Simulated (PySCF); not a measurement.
## Geometry relaxation, with input and output: C2H6Br3GaS

- system: C2H6Br3GaS
- method: PBE0-D3(BJ)/ma-def2-SVP geometry optimisation, gas phase (PySCF 2.14.0)

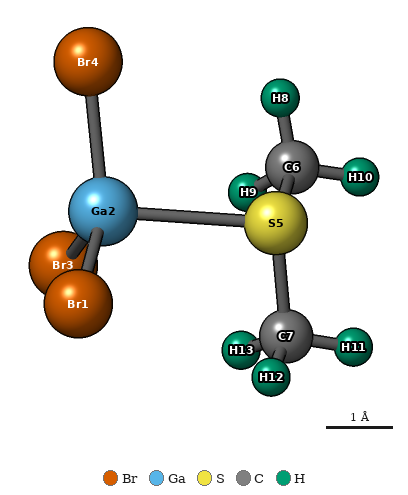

The input geometry (ball-and-stick view, seen at a tilt; atoms are numbered from 1 in the order of the input). Sticks mark near contacts. Bond lengths as drawn: Br–Ga 2.31 to 2.33 Å, C–H 1.09 Å, C–S 1.82 Å and Ga–S 2.65 Å.

## Input file
```
{"job": {"xc": "PBE0", "basis": "ma-def2-SVP", "d3": "d3bj", "grid": 1, "kind": "geom"}, "charge": 0, "multiplicity": 1}
Br    -0.550160    -2.019901     0.348685
Ga     0.116276     0.081974    -0.353567
Br    -1.600106     1.548488    -0.923714
Br     1.999428     1.053020     0.577743
S      1.036696    -0.495445    -2.773575
C      1.263852     1.184958    -3.425088
C     -0.514333    -0.958709    -3.597148
H      2.118124     1.617887    -2.908604
H      0.372390     1.786326    -3.251036
H      1.474293     1.110083    -4.487704
H     -0.320671    -1.036387    -4.663058
H     -0.809835    -1.929082    -3.203258
H     -1.289140    -0.218431    -3.399768
```

The first line tells a small driver script what to run in PySCF; the rest is the geometry in Å.

Command:
```bash
OMP_NUM_THREADS=1 python <driver script> task.json out
```

## What the program printed
```
step   0  E = -10122.82267395  max force = 0.012635
step   1  E = -10122.82649179  max force = 0.004565
step   2  E = -10122.82691672  max force = 0.001526
step   3  E = -10122.82706769  max force = 0.000646
step   4  E = -10122.82708301  max force = 0.000477
step   5  E = -10122.82710424  max force = 0.000825
step   6  E = -10122.82710514  max force = 0.000533
step   7  E = -10122.82710538  max force = 0.000297
optimisation converged
```

## Trajectory as extended XYZ (Å, eV, eV/Å), 8 frames, from step=0 to step=7
```
13
Properties=species:S:1:pos:R:3:forces:R:3 step=0 energy=-275456.03539
Br   -0.5502   -2.0199    0.3487    0.0883   0.2130  -0.1211
Ga    0.1163    0.0820   -0.3536    0.2232  -0.1451  -0.5227
Br   -1.6001    1.5485   -0.9237    0.1705  -0.1188  -0.0276
Br    1.9994    1.0530    0.5777   -0.2120  -0.1040  -0.0871
S     1.0367   -0.4955   -2.7736   -0.5066   0.3705   0.6497
C     1.2638    1.1850   -3.4251   -0.0811  -0.5331   0.1757
C    -0.5143   -0.9587   -3.5972    0.4843   0.1573   0.2252
H     2.1181    1.6179   -2.9086    0.2611   0.1354   0.1894
H     0.3724    1.7863   -3.2510   -0.2628   0.1740   0.1201
H     1.4743    1.1101   -4.4877    0.1173   0.0148  -0.4370
H    -0.3207   -1.0364   -4.6631    0.0378  -0.0716  -0.4341
H    -0.8098   -1.9291   -3.2033   -0.0985  -0.2982   0.1482
H    -1.2891   -0.2184   -3.3998   -0.2215   0.2057   0.1215
13
Properties=species:S:1:pos:R:3:forces:R:3 step=1 energy=-275456.13928
Br   -0.5867   -2.0445    0.1167   -0.0353  -0.0502   0.0780
Ga    0.0776    0.0761   -0.4773    0.1057  -0.0351  -0.1867
Br   -1.6102    1.5490   -1.0756   -0.0158   0.0280  -0.0175
Br    1.8342    1.0330    0.6537    0.0529   0.0300  -0.0748
S     1.0349   -0.4605   -2.7024   -0.1636   0.1158   0.2348
C     1.2963    1.1885   -3.3869    0.0079   0.0505  -0.0518
C    -0.4857   -0.9556   -3.5399   -0.0605  -0.0722  -0.0972
H     2.1484    1.6299   -2.8512   -0.0269  -0.0259   0.0096
H     0.4018    1.8118   -3.2402    0.0206  -0.0314   0.0319
H     1.5378    1.1024   -4.4554    0.0104  -0.0214   0.0255
H    -0.2890   -1.0630   -4.6152    0.0312  -0.0118   0.0090
H    -0.7826   -1.9285   -3.1216    0.0275   0.0523   0.0136
H    -1.2824   -0.2174   -3.3627    0.0457  -0.0285   0.0256
13
Properties=species:S:1:pos:R:3:forces:R:3 step=2 energy=-275456.15084
Br   -0.5759   -2.0029    0.1838   -0.0165   0.0353   0.0133
Ga    0.0899    0.0990   -0.4937    0.0136  -0.0784  -0.0688
Br   -1.6000    1.5686   -1.1026   -0.0208   0.0241   0.0173
Br    1.8882    1.0785    0.5505    0.0194   0.0188  -0.0159
S     1.0118   -0.4671   -2.6867   -0.0670   0.0337   0.0781
C     1.2837    1.1788   -3.3722    0.0199   0.0332  -0.0239
C    -0.4954   -0.9739   -3.5414    0.0093  -0.0239  -0.0705
H     2.1321    1.6127   -2.8260   -0.0010  -0.0048   0.0079
H     0.3910    1.8032   -3.2252    0.0068  -0.0051   0.0027
H     1.5340    1.0922   -4.4378    0.0098  -0.0189   0.0050
H    -0.2789   -1.0909   -4.6120    0.0123  -0.0105   0.0198
H    -0.7930   -1.9413   -3.1154    0.0065  -0.0024   0.0214
H    -1.2933   -0.2356   -3.3794    0.0078  -0.0009   0.0136
13
Properties=species:S:1:pos:R:3:forces:R:3 step=3 energy=-275456.15495
Br   -0.5968   -1.9665    0.2173   -0.0119   0.0146  -0.0058
Ga    0.0838    0.1162   -0.5004   -0.0332  -0.0222  -0.0016
Br   -1.6041    1.5987   -1.0921    0.0022  -0.0085  -0.0115
Br    1.9069    1.0946    0.5049    0.0102   0.0172   0.0194
S     0.9960   -0.4660   -2.6743    0.0148   0.0106   0.0059
C     1.2839    1.1746   -3.3689    0.0003  -0.0021  -0.0065
C    -0.4950   -0.9904   -3.5457    0.0198   0.0114  -0.0048
H     2.1266    1.6069   -2.8127    0.0033  -0.0054   0.0064
H     0.3927    1.8039   -3.2361   -0.0004   0.0033  -0.0089
H     1.5489    1.0769   -4.4299    0.0075  -0.0088  -0.0004
H    -0.2599   -1.1211   -4.6103   -0.0005  -0.0074   0.0045
H    -0.7913   -1.9528   -3.1078   -0.0026  -0.0050   0.0087
H    -1.2975   -0.2537   -3.4018   -0.0094   0.0023  -0.0054
13
Properties=species:S:1:pos:R:3:forces:R:3 step=4 energy=-275456.15537
Br   -0.6158   -1.9559    0.2196   -0.0092   0.0055  -0.0042
Ga    0.0717    0.1224   -0.5021   -0.0164   0.0053   0.0219
Br   -1.6127    1.6026   -1.1078    0.0039  -0.0002  -0.0072
Br    1.8922    1.1051    0.5092   -0.0116   0.0038   0.0071
S     0.9956   -0.4643   -2.6656    0.0202   0.0053  -0.0245
C     1.2904    1.1716   -3.3690    0.0014  -0.0094   0.0040
C    -0.4896   -0.9934   -3.5440    0.0067   0.0052   0.0159
H     2.1290    1.6056   -2.8079    0.0024   0.0004   0.0024
H     0.3991    1.8033   -3.2485    0.0002  -0.0013  -0.0073
H     1.5646    1.0650   -4.4267    0.0063  -0.0046   0.0014
H    -0.2483   -1.1328   -4.6057    0.0030  -0.0066  -0.0018
H    -0.7888   -1.9521   -3.0994   -0.0054  -0.0031   0.0004
H    -1.2932   -0.2557   -3.4100   -0.0016  -0.0002  -0.0082
13
Properties=species:S:1:pos:R:3:forces:R:3 step=5 energy=-275456.15595
Br   -0.6869   -1.9192    0.2231    0.0037  -0.0093  -0.0004
Ga    0.0317    0.1461   -0.5031    0.0108   0.0424   0.0353
Br   -1.6306    1.6303   -1.1532    0.0092   0.0083  -0.0006
Br    1.8396    1.1307    0.5349   -0.0322  -0.0101  -0.0185
S     0.9976   -0.4606   -2.6412    0.0152  -0.0187  -0.0383
C     1.3111    1.1605   -3.3697   -0.0098  -0.0184   0.0178
C    -0.4698   -1.0057   -3.5396   -0.0137  -0.0053   0.0358
H     2.1343    1.6054   -2.7944   -0.0014   0.0065  -0.0027
H     0.4169    1.7945   -3.2883    0.0023  -0.0037  -0.0033
H     1.6146    1.0288   -4.4165    0.0048   0.0062   0.0008
H    -0.2071   -1.1730   -4.5921    0.0043  -0.0023  -0.0075
H    -0.7819   -1.9523   -3.0772   -0.0027   0.0034  -0.0088
H    -1.2753   -0.2641   -3.4405    0.0095   0.0010  -0.0097
13
Properties=species:S:1:pos:R:3:forces:R:3 step=6 energy=-275456.15597
Br   -0.7050   -1.9035    0.2280    0.0042  -0.0074  -0.0004
Ga    0.0210    0.1578   -0.5029    0.0053   0.0274   0.0177
Br   -1.6321    1.6439   -1.1695    0.0057   0.0081   0.0039
Br    1.8249    1.1441    0.5370   -0.0157  -0.0044  -0.0090
S     0.9983   -0.4631   -2.6340    0.0067  -0.0206  -0.0239
C     1.3162    1.1535   -3.3694   -0.0057  -0.0099   0.0115
C    -0.4649   -1.0113   -3.5374   -0.0114  -0.0033   0.0198
H     2.1333    1.6036   -2.7894   -0.0018   0.0054  -0.0023
H     0.4205    1.7867   -3.3000    0.0012  -0.0026  -0.0026
H     1.6296    1.0167   -4.4126    0.0038   0.0046  -0.0006
H    -0.1951   -1.1887   -4.5866    0.0016  -0.0016  -0.0039
H    -0.7844   -1.9527   -3.0698   -0.0013   0.0030  -0.0045
H    -1.2680   -0.2657   -3.4514    0.0074   0.0012  -0.0058
13
Properties=species:S:1:pos:R:3:forces:R:3 step=7 energy=-275456.15598
Br   -0.7039   -1.9015    0.2285    0.0028  -0.0034   0.0000
Ga    0.0215    0.1604   -0.5023   -0.0008   0.0142   0.0078
Br   -1.6298    1.6485   -1.1685    0.0053   0.0038   0.0013
Br    1.8252    1.1462    0.5362   -0.0057  -0.0001  -0.0031
S     0.9981   -0.4650   -2.6341    0.0052  -0.0153  -0.0133
C     1.3157    1.1516   -3.3694   -0.0032  -0.0039   0.0053
C    -0.4653   -1.0125   -3.5373   -0.0058  -0.0004   0.0090
H     2.1323    1.6027   -2.7896   -0.0018   0.0026   0.0000
H     0.4196    1.7842   -3.3001   -0.0001  -0.0012  -0.0027
H     1.6296    1.0158   -4.4126    0.0031   0.0014  -0.0003
H    -0.1951   -1.1906   -4.5864   -0.0002  -0.0011   0.0002
H    -0.7865   -1.9532   -3.0698   -0.0015   0.0006   0.0000
H    -1.2672   -0.2655   -3.4526    0.0026   0.0027  -0.0040
```

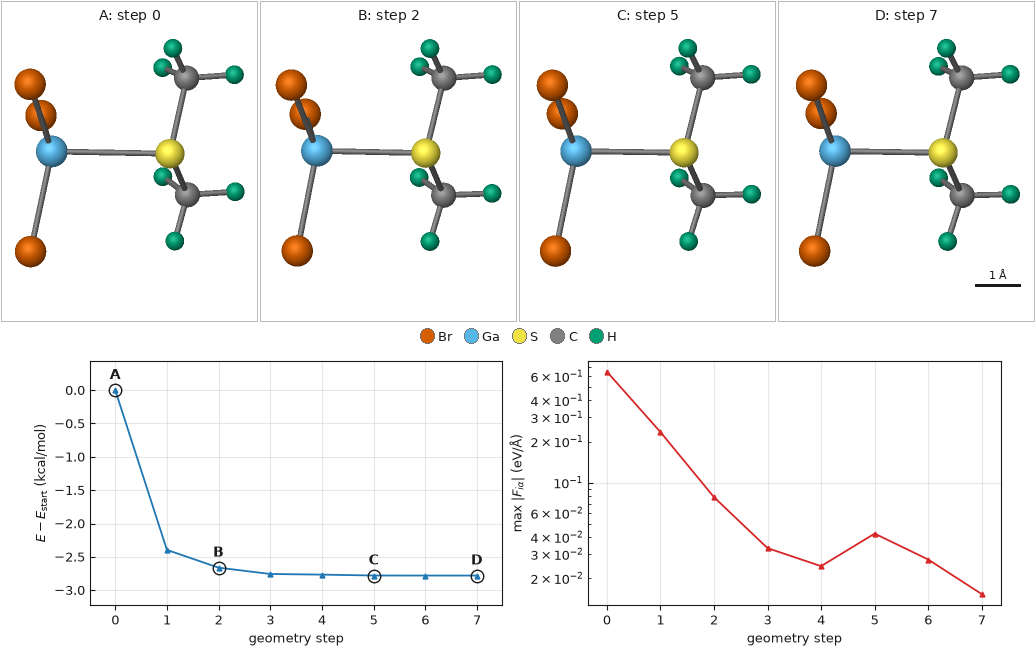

Frames of the relaxation (ball-and-stick view, seen at a tilt) above the curves, on which the letters mark them (steps are counted from 0).

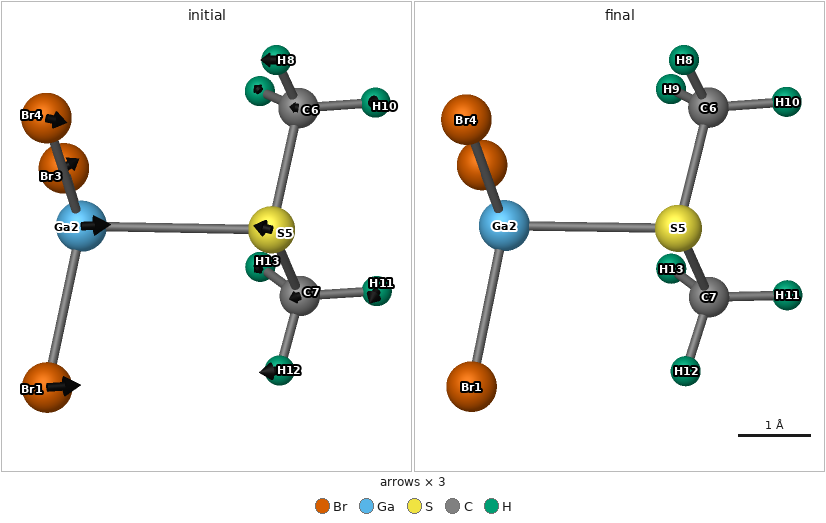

Before (left) and after (right) the relaxation, at one scale (ball-and-stick view, seen at a tilt). The black arrows give the displacements, magnified 3 times. The largest move after the best rigid fit is that of Br1, 0.16 Å. By element the largest moves are Br 0.16 Å, Ga 0.14 Å, H 0.10 Å, S 0.09 Å, C 0.06 Å. Among the contacts that change: Ga2–S5 2.653 → 2.427 Å, S5–C6 1.817 → 1.804 Å, C6–H10 1.086 → 1.098 Å, Br1–Ga2 2.314 → 2.305 Å. Over 7 geometry steps the energy falls by 2.78 kcal/mol. The largest force component goes from 0.65 to 0.015 eV/Å. (Atoms are counted from 1 in the order of the input.)

## Key numbers

- outcome: converged
- total energy: −10122.827105 hartree
- dipole moment: 6.26 D
- point group: C1
- hardware: 1 CPU thread, shared host
- wall time: 7.4 min
- peak memory: 1.7 GiB

Hardware used: one thread of Arm Neoverse V1. The machine was shared with other jobs.
